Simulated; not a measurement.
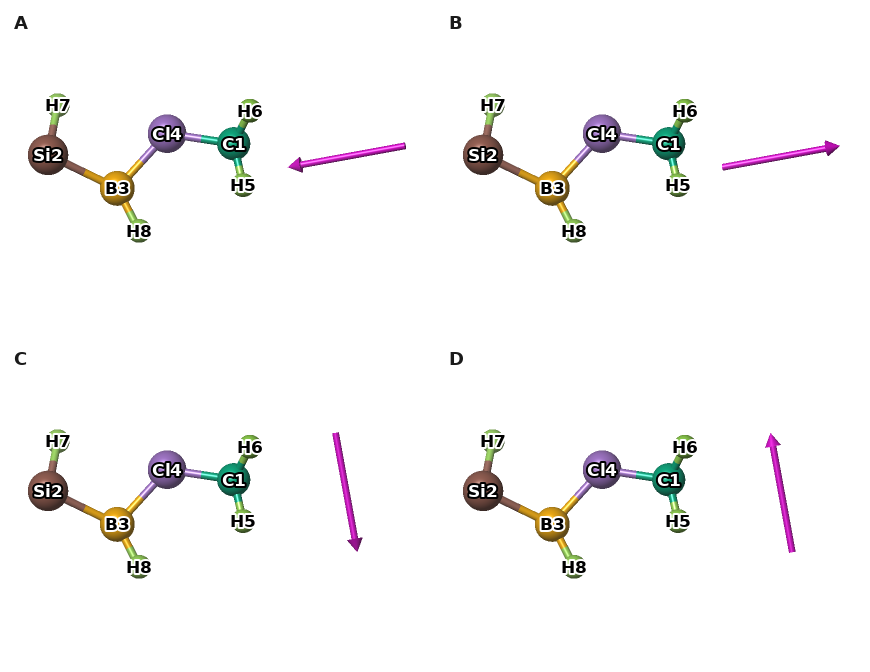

The same molecule four times, each with an arrow. Computed geometry: PBE-D4/def2-SVP optimisation. No frequency run is at hand to confirm it as a minimum. Method: RKS PBE-D4/def2-SVP.

**Which arrow points along the dipole moment, from the negative to the positive end?**

B. The dipole moment is 2.12 D; it points from the side of Si2 to the side of H6 (the outermost atoms at the two ends).

Time and hardware: a run of the calculation behind this (8 atoms in its input) took 46 s of wall time on 2 threads of Arm Neoverse V2. The host was shared, and the program was a development build.
